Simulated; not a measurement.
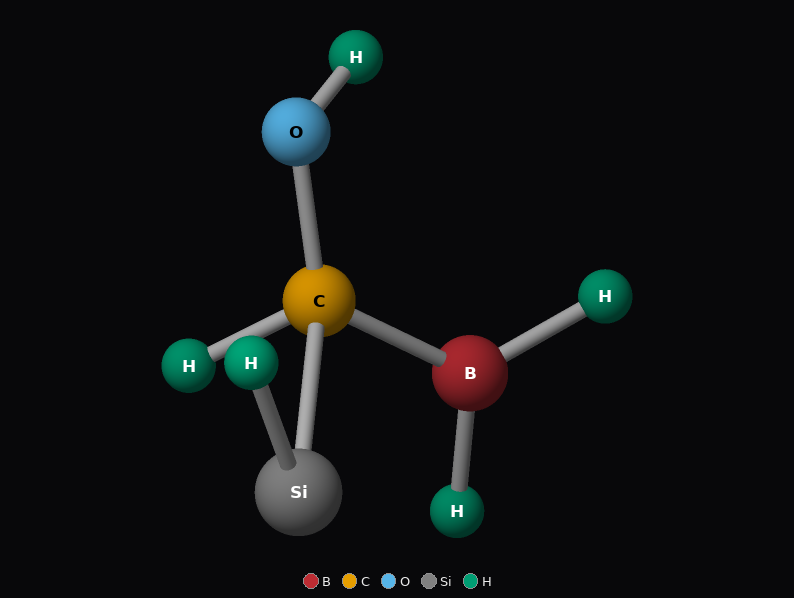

The computed structure is the end point of a PBE0-D4/def2-TZVP optimisation. No frequency run is at hand to confirm it as a minimum. Method: RKS PBE0-D4/def2-TZVPP.

What does the calculation give?

The species is CH₅BOSi.
- HOMO energy (Kohn–Sham orbital): −6.79 eV
- LUMO energy (Kohn–Sham orbital): −2.58 eV
- HOMO–LUMO gap: 4.21 eV
- dispersion correction: −14.5 kJ/mol

A run of the PBE0-D4/def2-TZVPP calculation behind this (9 atoms in its input) took 2.7 s (wall time) on 2 threads of AMD EPYC 7R43. The host was shared with other jobs. The program was a development build.
